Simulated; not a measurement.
# Geometry relaxation, with input and output: WH6

The run: geometry relaxation of WH6. Method and program: RKS revPBE/def2-TZVP.

The input holds or restrains some coordinates. It belongs to a series of runs on one base structure; here: pulled along the bonds that form and break, towards end B. Figures and captions count atoms from 1; the log counts them from 0 in places.

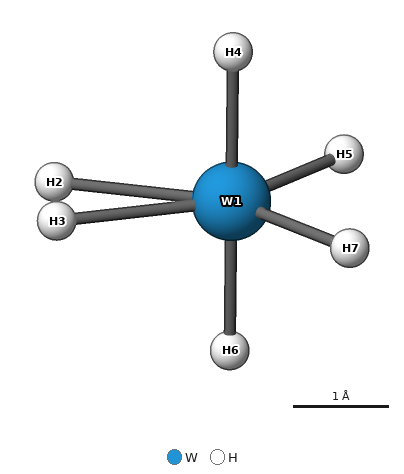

*The input geometry (ball-and-stick view, seen at a tilt; atoms are numbered from 1 in the order of the input). Sticks mark near contacts.*

Bond lengths as drawn: H–W 1.72 to 1.92 Å.

Input file:
```yaml
crystal:
  periodic: [false, false, false]
  atoms:
    - { symbol: W, position_ang: [0.0, 0.0, 0.0] }
    - { symbol: H, position_ang: [0.9528, 0.0, 1.6669] }
    - { symbol: H, position_ang: [1.6669, 0.0, 0.9528] }
    - { symbol: H, position_ang: [0.0, 1.72, 0.0] }
    - { symbol: H, position_ang: [-1.72, 0.0, 0.0] }
    - { symbol: H, position_ang: [0.0, -1.72, 0.0] }
    - { symbol: H, position_ang: [0.0, 0.0, -1.72] }
basis:
  gaussian: { orbitals: def2-TZVP }
hamiltonian:
  xc: revpbe
relax:
  f_tol: 0.15
  max_steps: 25
  restrain:
    - { distance: [1, 2], at: 0.66, k: 30.0 }
    - { distance: [0, 1], at: 2.92, k: 30.0 }
    - { distance: [0, 2], at: 2.92, k: 30.0 }
output:
  orbitals: {}
```

Launch command:
```bash
dft run input.yaml --threads 2 --pin off --max-ram 3072MiB --backend cpu --events-out ev --progress --plain --runs-dir out
```

Output:
```
The last accepted step is kept in [file] (removed where the run ends without a failure and the disk answers)
Engine: dft, aarch64-unknown-linux-gnu
Functional definition: revPBE
  parameter kappa = 1.245
  parameter beta = 0.06672455060314922
  exchange = pbe_x(kappa = kappa, mu = beta*pi^2/3)
  correlation = pbe_c(beta = beta)
588 factors; their error is unknown
mean field evaluation 1: about -1915.6148 eV, gradient 2.3e1 eV
mean field evaluation 2: about -1904.8439 eV, gradient 5.4e1 eV
mean field evaluation 4: about -1916.4858 eV, gradient 1.4e1 eV
mean field evaluation 8: about -1911.7107 eV, gradient 3.4e1 eV
mean field evaluation 16: about -1917.5301 eV, gradient 8.3e0 eV
mean field evaluation 32: about -1917.7606 eV, gradient 2.5e-6 eV
mean field evaluation 64: about -1915.5836 eV, gradient 4.1e-3 eV
mean field evaluation 96: about -1917.7299 eV, gradient 3.1e0 eV
mean field evaluation 128: about -1917.7693 eV, gradient 1.4e-1 eV
mean field evaluation 160: about -1917.1514 eV, gradient 3.6e0 eV
mean field -1917.76057150 eV, -70.4764010978 hartree, gradient 2.0e-6 eV, S^2 0.000000; 13 other end points of the search recorded, 0 dependent functions left out
the calculation of the forces begins
reference -1917.76062820 eV, -70.4764031814 hartree; 10, 10 occupied and 66, 66 virtual orbitals, 588 factors
WARN: the results are in doubt because the forces break the atoms' symmetry
relax step   1: F+E_penalty+E_count = -1917.76057150 eV  Δ(F+E_penalty+E_count) = +0.000e0 eV  max|allowed force component| = 2.180e0 eV/Å  E_restraint = 31.83660278 eV  max|allowed force component, restraints' pulls added| = 4.226e1 eV/Å  Δτ_max = 0.0000 Å  (582 SCF iters, accepted)
  distance H 1 - H 2 = 1.0099 Å
  distance W 0 - H 1 = 1.9200 Å
  distance W 0 - H 2 = 1.9200 Å
these checks for a lower state are left out or cut short: starts, cluster_reference, orbital_swaps, neighbouring_geometries, increment
588 factors; their error is unknown
mean field evaluation 192: about -1918.3541 eV, gradient 2.0e-5 eV
mean field -1918.35411455 eV, -70.4982134025 hartree, gradient 2.1e-6 eV, S^2 0.000000; 0 other end points of the search recorded, 0 dependent functions left out
the calculation of the forces begins
reference -1918.35416960 eV, -70.4982154256 hartree; 10, 10 occupied and 66, 66 virtual orbitals, 588 factors
relax step   2: F+E_penalty+E_count = -1918.35411455 eV  Δ(F+E_penalty+E_count) = -5.935e-1 eV  max|allowed force component| = 2.443e0 eV/Å  E_restraint = 16.87944134 eV  max|allowed force component, restraints' pulls added| = 3.058e1 eV/Å  Δτ_max = 0.1950 Å  (140 SCF iters, accepted)
  distance H 1 - H 2 = 0.9546 Å
  distance W 0 - H 1 = 2.1994 Å
  distance W 0 - H 2 = 2.1994 Å
these checks for a lower state are left out or cut short: starts, cluster_reference, orbital_swaps, neighbouring_geometries, increment
588 factors; their error is unknown
mean field -1918.75716539 eV, -70.5130252476 hartree, gradient 2.1e-5 eV, S^2 0.000000; 0 other end points of the search recorded, 0 dependent functions left out
the calculation of the forces begins
reference -1918.75721883 eV, -70.5130272116 hartree; 10, 10 occupied and 66, 66 virtual orbitals, 588 factors
relax step   3: F+E_penalty+E_count = -1918.75716539 eV  Δ(F+E_penalty+E_count) = -4.031e-1 eV  max|allowed force component| = 4.270e0 eV/Å  E_restraint = 6.54634234 eV  max|allowed force component, restraints' pulls added| = 1.677e1 eV/Å  Δτ_max = 0.1949 Å  (60 SCF iters, accepted)
  distance H 1 - H 2 = 0.8523 Å
  distance W 0 - H 1 = 2.4731 Å
  distance W 0 - H 2 = 2.4731 Å
these checks for a lower state are left out or cut short: starts, cluster_reference, orbital_swaps, neighbouring_geometries, increment
588 factors; their error is unknown
mean field -1919.41739919 eV, -70.5372883924 hartree, gradient 1.6e-5 eV, S^2 0.000000; 0 other end points of the search recorded, 0 dependent functions left out
the calculation of the forces begins
reference -1919.41745420 eV, -70.5372904139 hartree; 10, 10 occupied and 66, 66 virtual orbitals, 588 factors
relax step   4: F+E_penalty+E_count = -1919.41739919 eV  Δ(F+E_penalty+E_count) = -6.602e-1 eV  max|allowed force component| = 3.384e0 eV/Å  E_restraint = 0.31509002 eV  max|allowed force component, restraints' pulls added| = 3.384e0 eV/Å  Δτ_max = 0.1995 Å  (39 SCF iters, accepted)
  distance H 1 - H 2 = 0.6972 Å
  distance W 0 - H 1 = 2.8209 Å
  distance W 0 - H 2 = 2.8209 Å
these checks for a lower state are left out or cut short: starts, cluster_reference, orbital_swaps, neighbouring_geometries, increment
588 factors; their error is unknown
mean field evaluation 224: about -1920.2375 eV, gradient 1.0e-3 eV
mean field -1920.23748392 eV, -70.5674259504 hartree, gradient 1.9e-5 eV, S^2 0.000000; 0 other end points of the search recorded, 0 dependent functions left out
the calculation of the forces begins
reference -1920.23753702 eV, -70.5674279019 hartree; 10, 10 occupied and 66, 66 virtual orbitals, 588 factors
relax step   5: F+E_penalty+E_count = -1920.23748392 eV  Δ(F+E_penalty+E_count) = -8.201e-1 eV  max|allowed force component| = 9.508e-1 eV/Å  E_restraint = 0.05545042 eV  max|allowed force component, restraints' pulls added| = 9.508e-1 eV/Å  Δτ_max = 0.1905 Å  (39 SCF iters, accepted)
  distance H 1 - H 2 = 0.7207 Å
  distance W 0 - H 1 = 2.9178 Å
  distance W 0 - H 2 = 2.9178 Å
these checks for a lower state are left out or cut short: starts, cluster_reference, orbital_swaps, neighbouring_geometries, increment
588 factors; their error is unknown
mean field -1920.31889767 eV, -70.5704178504 hartree, gradient 2.3e-5 eV, S^2 0.000000; 0 other end points of the search recorded, 0 dependent functions left out
the calculation of the forces begins
reference -1920.31895037 eV, -70.5704197872 hartree; 10, 10 occupied and 66, 66 virtual orbitals, 588 factors
relax step   6: F+E_penalty+E_count = -1920.31889767 eV  Δ(F+E_penalty+E_count) = -8.141e-2 eV  max|allowed force component| = 1.186e0 eV/Å  E_restraint = 0.03881021 eV  max|allowed force component, restraints' pulls added| = 8.036e-2 eV/Å  Δτ_max = 0.0856 Å  (41 SCF iters, accepted)
  distance H 1 - H 2 = 0.7105 Å
  distance W 0 - H 1 = 2.9241 Å
  distance W 0 - H 2 = 2.9241 Å
588 factors; their error is unknown
mean field evaluation 256: about -1920.2996 eV, gradient 9.8e-6 eV
mean field evaluation 288: about -1917.5479 eV, gradient 2.7e0 eV
```

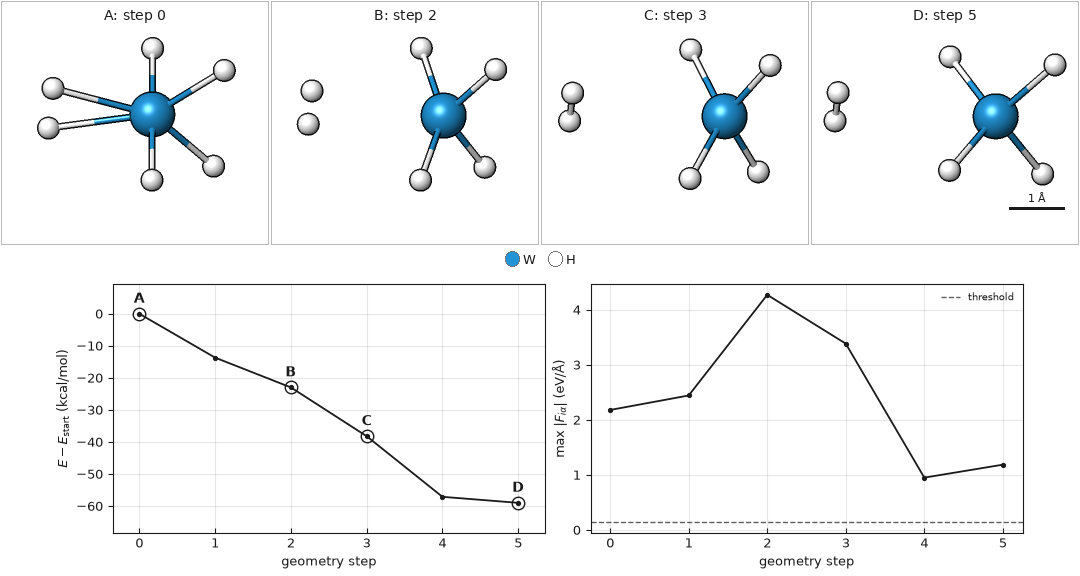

*Frames of the restrained relaxation (ball-and-stick view, seen at a tilt) above the curves, on which the letters mark them (the first geometry is step 0 here and step 1 in the log).*

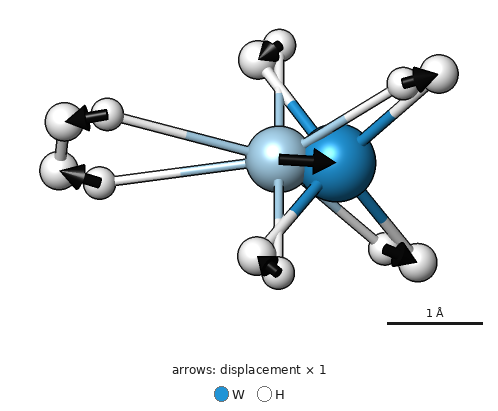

*Start (faint) and end (solid) with the displacements as black arrows, at true length (ball-and-stick view, seen at a tilt). The two geometries are laid on each other by the best rigid fit.*

After 5 geometry steps the energy has fallen by 59.0 kcal/mol. Largest force component: 2.2 eV/Å at the start, 1.2 eV/Å at the end. The largest move after the best rigid fit is that of W1, 0.61 Å. Largest moves by element: W 0.61 Å, H 0.47 Å. Among the contacts that change: W1–H2 1.920 → 2.924 Å, H2–H3 1.010 → 0.711 Å, W1–H5 1.720 → 1.700 Å, W1–H4 1.720 → 1.707 Å. New bonds form: H2–H3 (1.01 → 0.71 Å). Bonds break: W1–H2 (1.92 → 2.92 Å), W1–H3 (1.92 → 2.92 Å). Among the angles that change: H4–W1–H6 180.0° → 121.3°, H5–W1–H7 90.0° → 110.5°, H4–W1–H7 90.0° → 106.7°. (Atoms are counted from 1 in the order of the input.)

```
mean field -1920.31889767 eV, -70.5704178504 hartree, gradient 2.5e-5 eV, S^2 0.000000; 11 other end points of the search recorded, 0 dependent functions left out
the calculation of the forces begins
reference -1920.31895037 eV, -70.5704197872 hartree; 10, 10 occupied and 66, 66 virtual orbitals, 588 factors
Total energy: -1920.31895037 eV, -70.5704197872 hartree
Atom 0 at    -0.431024    -0.000000    -0.431024 Å, force    -0.220436     0.000000    -0.220436 eV/Å
Atom 1 at     1.370083    -0.003586     1.872485 Å, force    -1.013155    -0.018666     1.186207 eV/Å
Atom 2 at     1.872485     0.003586     1.370083 Å, force     1.186207     0.018666    -1.013155 eV/Å
Atom 3 at     0.155429     1.488584     0.165263 Å, force     0.023735     0.047479     0.080359 eV/Å
Atom 4 at    -2.104200     0.007884    -0.128335 Å, force    -0.076746     0.043564     0.020036 eV/Å
Atom 5 at     0.165263    -1.488584     0.155429 Å, force     0.080359    -0.047479     0.023735 eV/Å
Atom 6 at    -0.128335    -0.007884    -2.104200 Å, force     0.020036    -0.043564    -0.076746 eV/Å
Dipole moment:     0.127287     0.000000     0.127287 e Å
```

Trajectory as extended XYZ (Å, eV, eV/Å), 6 frames, from step=1 to step=6:
```
7
Properties=species:S:1:pos:R:3:forces:R:3 step=1 energy=-1917.76057
W     0.0000    0.0000    0.0000   -1.3284   0.0000  -1.3284
H     0.9528    0.0000    1.6669    2.1797  -1.2321  -1.7192
H     1.6669    0.0000    0.9528   -1.7192   1.2321   2.1797
H     0.0000    1.7200    0.0000   -0.0917   1.4149   0.2051
H    -1.7200    0.0000    0.0000   -0.0727   0.8084   0.8271
H     0.0000   -1.7200    0.0000    0.2051  -1.4149  -0.0917
H     0.0000    0.0000   -1.7200    0.8271  -0.8084  -0.0727
7
Properties=species:S:1:pos:R:3:forces:R:3 step=2 energy=-1918.35412
W    -0.1379    0.0000   -0.1379   -0.7374   0.0000  -0.7374
H     1.0428   -0.0060    1.7177    2.3898   0.0261  -2.4427
H     1.7177    0.0060    1.0428   -2.4427  -0.0261   2.3898
H    -0.0010    1.7266    0.0004    1.3835   0.3553   1.3785
H    -1.7258    0.0039    0.0035   -2.1179   0.0064   0.1462
H     0.0004   -1.7266   -0.0010    1.3785  -0.3553   1.3835
H     0.0035   -0.0039   -1.7258    0.1462  -0.0064  -2.1179
7
Properties=species:S:1:pos:R:3:forces:R:3 step=3 energy=-1918.75716
W    -0.2757    0.0000   -0.2757    1.9037   0.0000   1.9037
H     1.1455    0.0025    1.7482    1.6977  -0.0194  -1.6368
H     1.7482   -0.0025    1.1455   -1.6368   0.0194   1.6977
H     0.0177    1.7222    0.0172    0.7941  -0.3927   0.8381
H    -1.7535   -0.0011    0.0004   -4.2699   0.0419   0.6731
H     0.0172   -1.7222    0.0177    0.8381   0.3927   0.7941
H     0.0004    0.0011   -1.7535    0.6731  -0.0419  -4.2699
7
Properties=species:S:1:pos:R:3:forces:R:3 step=4 energy=-1919.41740
W    -0.4168    0.0000   -0.4168    2.2418   0.0000   2.2418
H     1.3161   -0.0051    1.8090   -1.5076  -0.0326   1.6456
H     1.8090    0.0051    1.3161    1.6456   0.0326  -1.5076
H     0.0224    1.6825    0.0257    0.2964  -0.8821   0.2475
H    -1.8879    0.0044    0.0312   -3.3838  -0.0326   0.4601
H     0.0257   -1.6825    0.0224    0.2475   0.8821   0.2964
H     0.0312   -0.0044   -1.8879    0.4601   0.0326  -3.3838
7
Properties=species:S:1:pos:R:3:forces:R:3 step=5 energy=-1920.23748
W    -0.4414    0.0000   -0.4414    0.7336   0.0000   0.7336
H     1.3512    0.0014    1.8608   -0.7162   0.0033   0.8725
H     1.8608   -0.0014    1.3512    0.8725  -0.0033  -0.7162
H     0.1296    1.5524    0.1145   -0.0215  -0.4331   0.0095
H    -2.0454   -0.0124   -0.0696   -0.9508   0.0148   0.0729
H     0.1145   -1.5524    0.1296    0.0095   0.4331  -0.0215
H    -0.0696    0.0124   -2.0454    0.0729  -0.0148  -0.9508
7
Properties=species:S:1:pos:R:3:forces:R:3 step=6 energy=-1920.31890
W    -0.4310    0.0000   -0.4310   -0.2204   0.0000  -0.2204
H     1.3701   -0.0036    1.8725   -1.0132  -0.0187   1.1862
H     1.8725    0.0036    1.3701    1.1862   0.0187  -1.0132
H     0.1554    1.4886    0.1653    0.0237   0.0475   0.0804
H    -2.1042    0.0079   -0.1283   -0.0767   0.0436   0.0200
H     0.1653   -1.4886    0.1554    0.0804  -0.0475   0.0237
H    -0.1283   -0.0079   -2.1042    0.0200  -0.0436  -0.0767
```

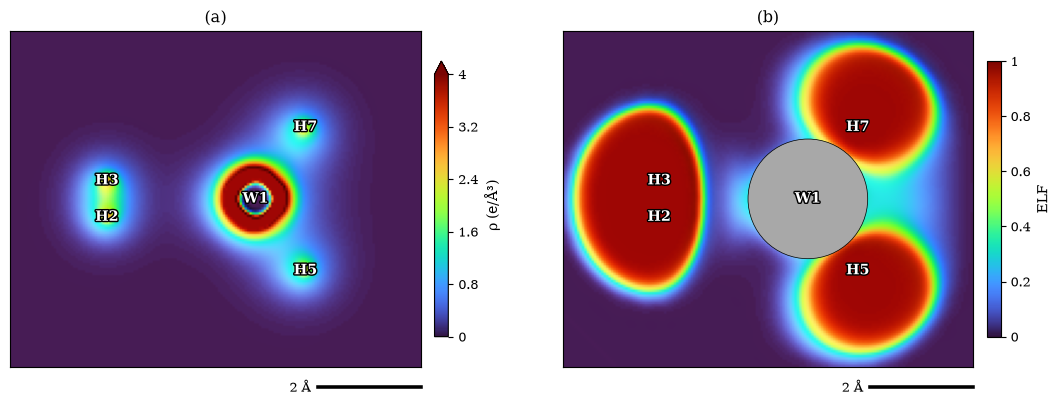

*(a) electron density; (b) electron localisation function on the plane of atoms H5, W1 and H7. Grey discs, where drawn, cover atomic cores.*

W1···H2 (2.92 Å): ρ is about 0.12 e/Å³ halfway, with its minimum of 0.08 e/Å³ about 1.8 Å from W; the ELF is only about 0.05 between them (a non-bonded, intermolecular contact).

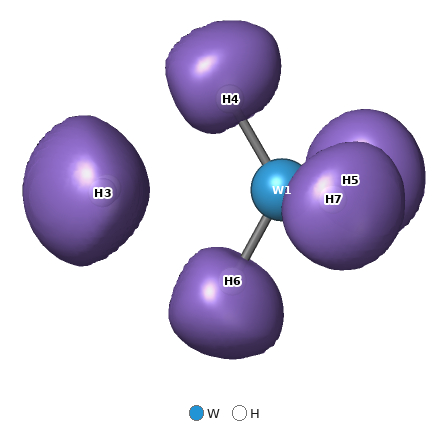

*Isosurface of the ELF at 0.9 (purple), seen face on. Core shells and regions of very low density are left out.*



Key numbers:

```json
{"quantity": "outcome", "value": "converged under the restraints of the input"}
{"quantity": "total energy", "value": "−1920.3190 eV"}
{"quantity": "mean-field energy", "value": "−1920.3190 eV"}
{"quantity": "largest force (length of the vector) at the end, held atoms and coordinates included", "value": "1.560 eV/Å"}
{"quantity": "hardware", "value": "2 threads of Arm Neoverse V1, 24 GiB of memory available, shared host"}
{"quantity": "wall time", "value": "21 s (CPU time 40 s)"}
{"quantity": "peak memory", "value": "0.13 GiB"}
```
